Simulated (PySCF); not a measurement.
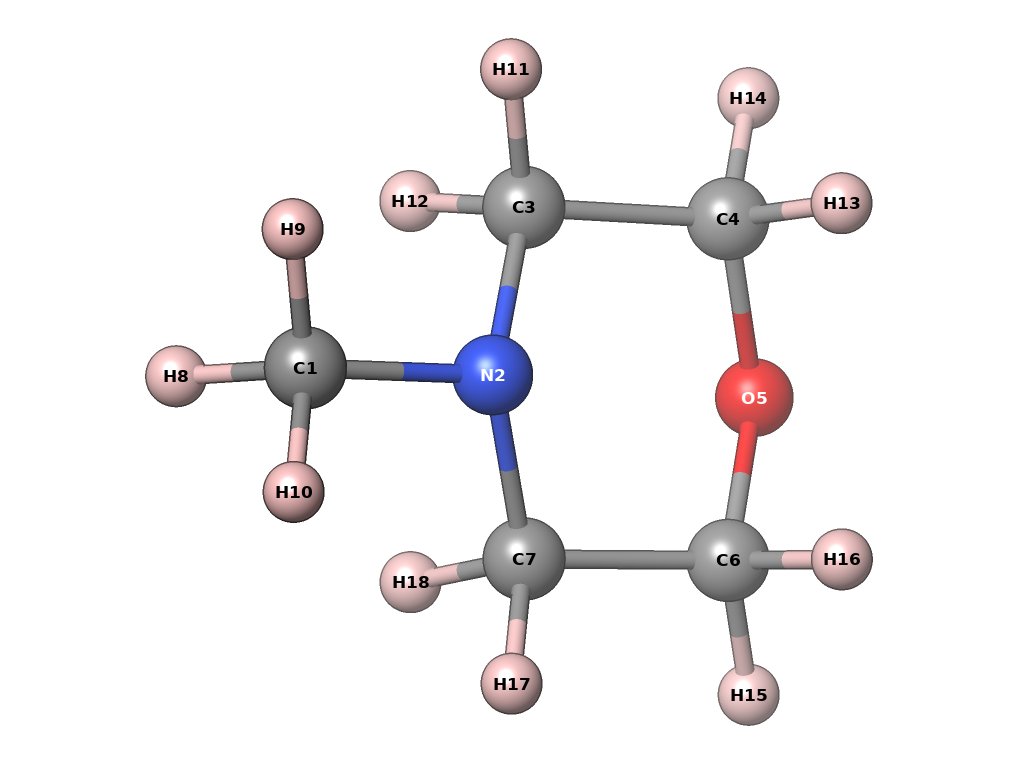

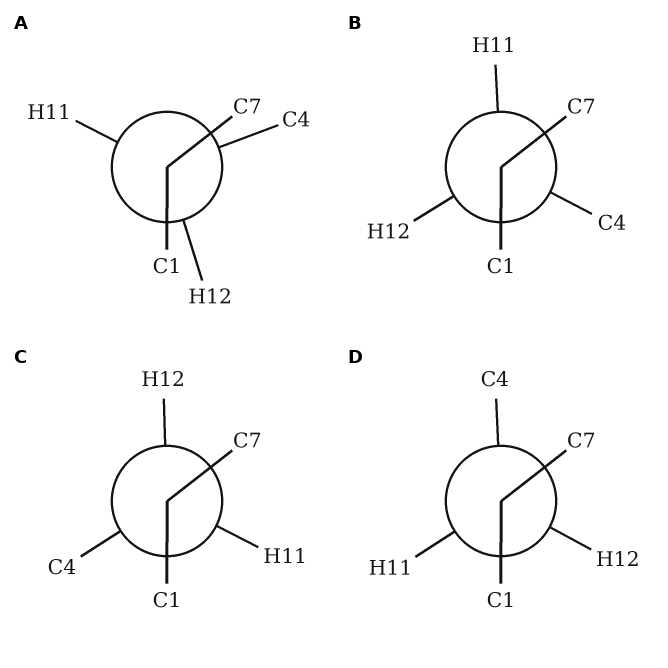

Depth is shown by fading: the farther an atom, the more it takes the colour of the background. Bonds that would overlap in a projection are set slightly apart. The computed structure is the end point of a PBE0-D3(BJ)/def2-SVP optimisation. No frequency run is at hand to confirm it as a minimum.

Which Newman projection shows the view along N2–C3, with N2 in front?

Answer. D. The torsion angle C1–N2–C3–C4 is 177°, antiperiplanar (anti).

Time and hardware: the PBE0-D3(BJ)/def2-SVP geometry optimisation behind this (18 atoms in its input) needed 72 s (wall time) on one thread of Intel Xeon at 2.6 GHz, with a peak memory of 0.65 GiB. The host was shared with other jobs.
